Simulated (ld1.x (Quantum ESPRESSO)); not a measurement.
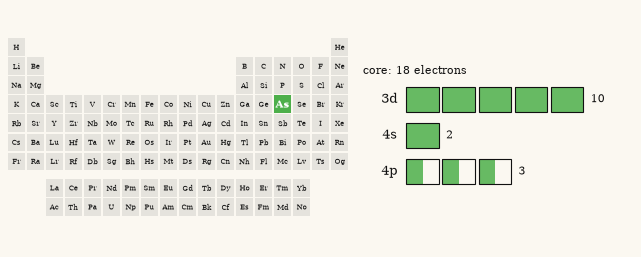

Figure 1. Left, the place of arsenic in the periodic table; right, the valence shells of the reference configuration: a box for each of the 2l + 1 orbitals, shaded by the share of the shell that is filled, with the electron count at the right.

# Run report: As, pseudopotential generation

Arsenic (As, Z = 33), core [Ar], reference valence 3d10 4s2 4p3, valence charge 15. Level asked for: PAW potential, PBE, scalar-relativistic, made with ld1.x (Quantum ESPRESSO) 7.5.

## Input file
```
 &input
   title='As', zed=33., rel=1, dft='PBE', iswitch=3,
   config='[Ar] 3d10 4s2 4p3',
   nld=3, rlderiv=2.00, eminld=-5.0, emaxld=5.0, deld=0.02
 /
 &inputp
   pseudotype=3, lpaw=.true., tm=.true., lloc=-1, rcloc=1.80,
   nlcc=.true., new_core_ps=.true.,
   which_augfun='PSQ', rmatch_augfun_nc=.true.,
   file_pseudopw='As.UPF', file_wfcaegen='ae.wfc', file_wfcncgen='nc.wfc', file_beta='beta', file_chi='chi', file_wfcusgen='us.wfc'
 /
6
4S  1  0   2.00   0.00  1.05  1.35  0.0
4S  1  0   0.00   1.65  1.05  1.35  0.0
4P  2  1   3.00   0.00  1.55  1.85  0.0
4P  2  1   0.00   0.60  1.55  1.85  0.0
3D  3  2  10.00   0.00  1.25  1.35  0.0
3D  3  2   0.00  -2.40  1.25  1.35  0.0
 &test
   configts(1)='3d10 4s2 4p3'
 /
```

Hardware: 1 CPU thread, shared host.

Launched with:
```bash
ld1.x < As.in > As.out
```

## Output
```
     Program LD1 v.7.5
     --------------------------- All-electron run ----------------------------

     As
     scalar relativistic calculation

     atomic number is 33.00
     dft =PBE   lsd =0 sic =0 latt =0  beta=0.20 tr2=1.0E-14
     Exchange-correlation= PBE
                           (   1   4   3   4   0   0   0)
     mesh =1209 r(mesh) =  99.83237 a.u. xmin = -7.00 dx = 0.01250
     1 Ry =  13.60569312 eV, c = 137.03599908

     n l     nl                  e(Ry)          e(Ha)          e(eV)
     1 0     1S 1( 2.00)      -861.3695      -430.6848    -11719.5295
     2 0     2S 1( 2.00)      -109.2749       -54.6374     -1486.7602
     2 1     2P 1( 6.00)       -95.8167       -47.9084     -1303.6530
     3 0     3S 1( 2.00)       -13.9872        -6.9936      -190.3057
     3 1     3P 1( 6.00)        -9.8251        -4.9126      -133.6776
     3 2     3D 1(10.00)        -2.9874        -1.4937       -40.6457
     4 0     4S 1( 2.00)        -1.0653        -0.5326       -14.4939
     4 1     4P 1( 3.00)        -0.3818        -0.1909        -5.1949

     final scf error:  5.2E-15 reached in  40 iterations

     Etot =   -4521.616832 Ry,   -2260.808416 Ha,  -61519.731037 eV

     Ekin =    4608.673546 Ry,    2304.336773 Ha,   62704.197967 eV
     Encl =  -10898.739009 Ry,   -5449.369505 Ha, -148284.898385 eV
     Eh   =    1935.664236 Ry,     967.832118 Ha,   26336.053587 eV
     Exc  =    -167.215605 Ry,     -83.607802 Ha,   -2275.084206 eV

     normalization and overlap integrals

     s(1S/1S) =  1.000000  <r> =   0.0455  <r2> =    0.0028  r(max) =   0.0296
     s(2S/2S) =  1.000000  <r> =   0.2028  <r2> =    0.0485  r(max) =   0.1701
     s(2P/2P) =  1.000000  <r> =   0.1772  <r2> =    0.0385  r(max) =   0.1358
     s(3S/3S) =  1.000000  <r> =   0.5983  <r2> =    0.4125  r(max) =   0.5239
     s(3P/3P) =  1.000000  <r> =   0.6172  <r2> =    0.4477  r(max) =   0.5239
     s(3D/3D) =  1.000000  <r> =   0.6783  <r2> =    0.5823  r(max) =   0.4740
     s(4S/4S) =  1.000000  <r> =   1.9394  <r2> =    4.3371  r(max) =   1.6136
     s(4P/4P) =  1.000000  <r> =   2.5548  <r2> =    7.7624  r(max) =   1.9957

     ------------------------ End of All-electron run ------------------------

     --------------------- Generating PAW atomic setup --------------------

      Generating local potential from pseudized AE potential:
      Matching radius rcloc =   1.8000

      Local pseudo, rcloc= 1.783 Estimated cut-off energy=     7.69 Ry

      Computing core charge for nlcc:

       r > 0.28 : true rho core
      Core charge pseudized with two Bessel functions
      Integrated core pseudo-charge :  15.13
      Wfc-us  4S rcutus= 1.355  Estimated cut-off energy=    22.52 Ry
      Wfc-us  4S rcutus= 1.355  Estimated cut-off energy=    25.91 Ry
      Wfc-us  4P rcutus= 1.828  Estimated cut-off energy=    22.06 Ry
      Wfc-us  4P rcutus= 1.828  Estimated cut-off energy=    23.67 Ry
      Wfc-us  3D rcutus= 1.355  Estimated cut-off energy=    65.51 Ry
      Wfc-us  3D rcutus= 1.355  Estimated cut-off energy=    85.83 Ry

     Required augmentation: PSQ   radius:    1.850000

     Q pseudized with Bessel functions
     Expected ecutrho=     281.9947 due to l1=  2   l2=  2

     Estimated PAW energy = -356.433546 Ryd

     The PAW screened D coefficients
     0.44665     0.61131     0.00000     0.00000     0.00000     0.00000
     0.61131     0.81442     0.00000     0.00000     0.00000     0.00000
     0.00000     0.00000     0.38379     0.40296     0.00000     0.00000
     0.00000     0.00000     0.40296     0.42406     0.00000     0.00000
     0.00000     0.00000     0.00000     0.00000    -4.83559    -2.51857
     0.00000     0.00000     0.00000     0.00000    -2.51857    -1.34014

     The PAW descreened D coefficients (US)
     0.75275     0.91478     0.00000     0.00000     0.00000     0.00000
     0.91478     1.10097     0.00000     0.00000     0.00000     0.00000
     0.00000     0.00000     0.19853     0.17498     0.00000     0.00000
     0.00000     0.00000     0.17498     0.14893     0.00000     0.00000
     0.00000     0.00000     0.00000     0.00000     0.25839     0.25501
     0.00000     0.00000     0.00000     0.00000     0.25501     0.11717

     ------------------- End of pseudopotential generation -------------------

     --------------------------- All-electron run ----------------------------

     As
     scalar relativistic calculation

     atomic number is 33.00
     dft = SLA  PW   PBX  PBC   lsd =0 sic =0 latt =0  beta=0.20 tr2=1.0E-14
     Exchange-correlation=  SLA  PW   PBX  PBC
                           (   1   4   3   4   0   0   0)
     mesh =1209 r(mesh) =  99.83237 a.u. xmin = -7.00 dx = 0.01250
     1 Ry =  13.60569312 eV, c = 137.03599908

     n l     nl                  e(Ry)          e(Ha)          e(eV)
     1 0     1S 1( 2.00)      -861.3695      -430.6848    -11719.5295
     2 0     2S 1( 2.00)      -109.2749       -54.6374     -1486.7602
     2 1     2P 1( 6.00)       -95.8167       -47.9084     -1303.6530
     3 0     3S 1( 2.00)       -13.9872        -6.9936      -190.3057
     3 1     3P 1( 6.00)        -9.8251        -4.9126      -133.6776
     3 2     3D 1(10.00)        -2.9874        -1.4937       -40.6457
     4 0     4S 1( 2.00)        -1.0653        -0.5326       -14.4939
     4 1     4P 1( 3.00)        -0.3818        -0.1909        -5.1949

     final scf error:  5.2E-15 reached in  40 iterations

     Etot =   -4521.616832 Ry,   -2260.808416 Ha,  -61519.731037 eV

     Ekin =    4608.673546 Ry,    2304.336773 Ha,   62704.197967 eV
     Encl =  -10898.739009 Ry,   -5449.369505 Ha, -148284.898385 eV
     Eh   =    1935.664236 Ry,     967.832118 Ha,   26336.053587 eV
     Exc  =    -167.215605 Ry,     -83.607802 Ha,   -2275.084206 eV

     normalization and overlap integrals

     s(1S/1S) =  1.000000  <r> =   0.0455  <r2> =    0.0028  r(max) =   0.0296
     s(2S/2S) =  1.000000  <r> =   0.2028  <r2> =    0.0485  r(max) =   0.1701
     s(2P/2P) =  1.000000  <r> =   0.1772  <r2> =    0.0385  r(max) =   0.1358
     s(3S/3S) =  1.000000  <r> =   0.5983  <r2> =    0.4125  r(max) =   0.5239
     s(3P/3P) =  1.000000  <r> =   0.6172  <r2> =    0.4477  r(max) =   0.5239
     s(3D/3D) =  1.000000  <r> =   0.6783  <r2> =    0.5823  r(max) =   0.4740
     s(4S/4S) =  1.000000  <r> =   1.9394  <r2> =    4.3371  r(max) =   1.6136
     s(4P/4P) =  1.000000  <r> =   2.5548  <r2> =    7.7624  r(max) =   1.9957

     ------------------------ End of All-electron run ------------------------

     Computing logarithmic derivative in   2.00825

       Warning: n=1, l=0 expected 0 nodes, found 1
       Setting wfc to zero for this iteration
       (This warning will only be printed once per wavefunction)

       Zero norm: self consistency problem; state:  2 (l=  0, j=0.0)

       Warning: n=3, l=2 expected 0 nodes, found 1
       Setting wfc to zero for this iteration
       (This warning will only be printed once per wavefunction)

       Zero norm: self consistency problem; state:  2 (l=  0, j=0.0)

       Warning: n=2, l=1 expected 0 nodes, found 1
       Setting wfc to zero for this iteration
       (This warning will only be printed once per wavefunction)

       Zero norm: self consistency problem; state:  2 (l=  0, j=0.0)
       Zero norm: self consistency problem; state:  3 (l=  1, j=0.0)
       Zero norm: self consistency problem; state:  2 (l=  0, j=0.0)
       Zero norm: self consistency problem; state:  2 (l=  0, j=0.0)
       Zero norm: self consistency problem; state:  1 (l=  2, j=0.0)
       Zero norm: self consistency problem; state:  2 (l=  0, j=0.0)
       Zero norm: self consistency problem; state:  3 (l=  1, j=0.0)
       Zero norm: self consistency problem; state:  1 (l=  2, j=0.0)
       Zero norm: self consistency problem; state:  2 (l=  0, j=0.0)
       Zero norm: self consistency problem; state:  1 (l=  2, j=0.0)
       Zero norm: self consistency problem; state:  2 (l=  0, j=0.0)
       Zero norm: self consistency problem; state:  3 (l=  1, j=0.0)
       Zero norm: self consistency problem; state:  1 (l=  2, j=0.0)
       Zero norm: self consistency problem; state:  2 (l=  0, j=0.0)
       Zero norm: self consistency problem; state:  3 (l=  1, j=0.0)
       Zero norm: self consistency problem; state:  1 (l=  2, j=0.0)
       Zero norm: self consistency problem; state:  2 (l=  0, j=0.0)
       Zero norm: self consistency problem; state:  3 (l=  1, j=0.0)
       Zero norm: self consistency problem; state:  1 (l=  2, j=0.0)
       Zero norm: self consistency problem; state:  2 (l=  0, j=0.0)
       Zero norm: self consistency problem; state:  3 (l=  1, j=0.0)
       Zero norm: self consistency problem; state:  1 (l=  2, j=0.0)
       Zero norm: self consistency problem; state:  2 (l=  0, j=0.0)
       Zero norm: self consistency problem; state:  3 (l=  1, j=0.0)
       Zero norm: self consistency problem; state:  1 (l=  2, j=0.0)
       Zero norm: self consistency problem; state:  2 (l=  0, j=0.0)
       Zero norm: self consistency problem; state:  3 (l=  1, j=0.0)
       Zero norm: self consistency problem; state:  1 (l=  2, j=0.0)
       Zero norm: self consistency problem; state:  2 (l=  0, j=0.0)
       Zero norm: self consistency problem; state:  3 (l=  1, j=0.0)
       Zero norm: self consistency problem; state:  1 (l=  2, j=0.0)
       Zero norm: self consistency problem; state:  2 (l=  0, j=0.0)
       Zero norm: self consistency problem; state:  3 (l=  1, j=0.0)
       Zero norm: self consistency problem; state:  1 (l=  2, j=0.0)
       Zero norm: self consistency problem; state:  2 (l=  0, j=0.0)
       Zero norm: self consistency problem; state:  3 (l=  1, j=0.0)
       Zero norm: self consistency problem; state:  1 (l=  2, j=0.0)
       Zero norm: self consistency problem; state:  2 (l=  0, j=0.0)
       Zero norm: self consistency problem; state:  3 (l=  1, j=0.0)
       Zero norm: self consistency problem; state:  1 (l=  2, j=0.0)
       Zero norm: self consistency problem; state:  2 (l=  0, j=0.0)
       Zero norm: self consistency problem; state:  3 (l=  1, j=0.0)
       Zero norm: self consistency problem; state:  1 (l=  2, j=0.0)
       Zero norm: self consistency problem; state:  2 (l=  0, j=0.0)
       Zero norm: self consistency problem; state:  3 (l=  1, j=0.0)
       Zero norm: self consistency problem; state:  1 (l=  2, j=0.0)
       Zero norm: self consistency problem; state:  2 (l=  0, j=0.0)
       Zero norm: self consistency problem; state:  3 (l=  1, j=0.0)
       Zero norm: self consistency problem; state:  1 (l=  2, j=0.0)
       Zero norm: self consistency problem; state:  2 (l=  0, j=0.0)
       Zero norm: self consistency problem; state:  3 (l=  1, j=0.0)
       Zero norm: self consistency problem; state:  1 (l=  2, j=0.0)
       Zero norm: self consistency problem; state:  2 (l=  0, j=0.0)
       Zero norm: self consistency problem; state:  3 (l=  1, j=0.0)
       Zero norm: self consistency problem; state:  1 (l=  2, j=0.0)
       Zero norm: self consistency problem; state:  2 (l=  0, j=0.0)
       Zero norm: self consistency problem; state:  3 (l=  1, j=0.0)
       Zero norm: self consistency problem; state:  1 (l=  2, j=0.0)
       Zero norm: self consistency problem; state:  2 (l=  0, j=0.0)
       Zero norm: self consistency problem; state:  3 (l=  1, j=0.0)
       Zero norm: self consistency problem; state:  1 (l=  2, j=0.0)
       Zero norm: self consistency problem; state:  2 (l=  0, j=0.0)
       Zero norm: self consistency problem; state:  3 (l=  1, j=0.0)

 %%%%%%%%%%%%%%%%%%%%%%%%%%%%%%%%%%%%%%%%%%%%%%%%%%%%%%%%%%%%%%%%%%%%%%%%%%%%%%
     Error in routine run_pseudo (1):
     Errors in PS-KS equation
 %%%%%%%%%%%%%%%%%%%%%%%%%%%%%%%%%%%%%%%%%%%%%%%%%%%%%%%%%%%%%%%%%%%%%%%%%%%%%%

     stopping ...
```

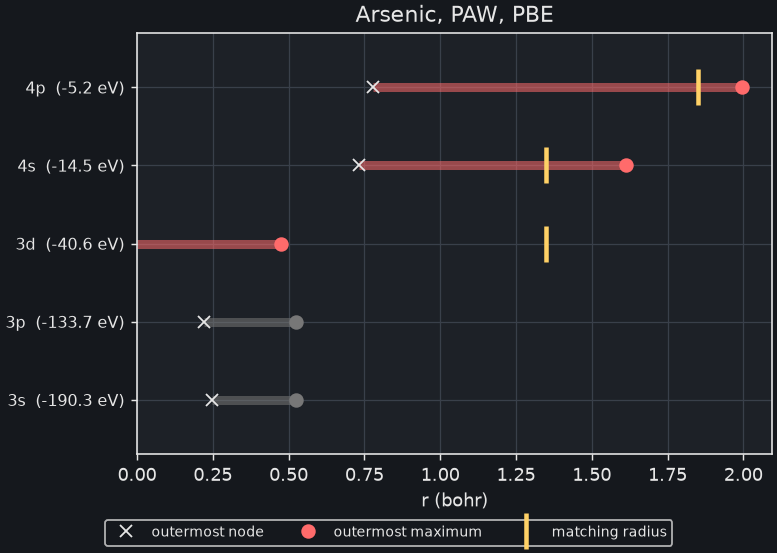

Figure 2. Outer shells of the all-electron reference atom: each bar runs from the outermost node (or the nucleus) to the outermost maximum of u(r); the tick is the radius chosen for the pseudo-wave. Shells without a tick have no pseudo-wave of their own. Levels, nodes and maxima are from ld1.x, scalar-relativistic.

- Radii against the shells: 3d: 1.35 bohr, outside the maximum; 4s: 1.35 bohr, between node and maximum; 4p: 1.85 bohr, between node and maximum.

## What the run reported

- outcome: ended with an error
- wall time: 0.9 s

## Diagnosis

The generator stopped with the message “run_pseudo: Errors in PS-KS equation”. In words: the pseudo-atom solver did not find the valence states with the expected number of nodes, which is the usual sign of a ghost state.
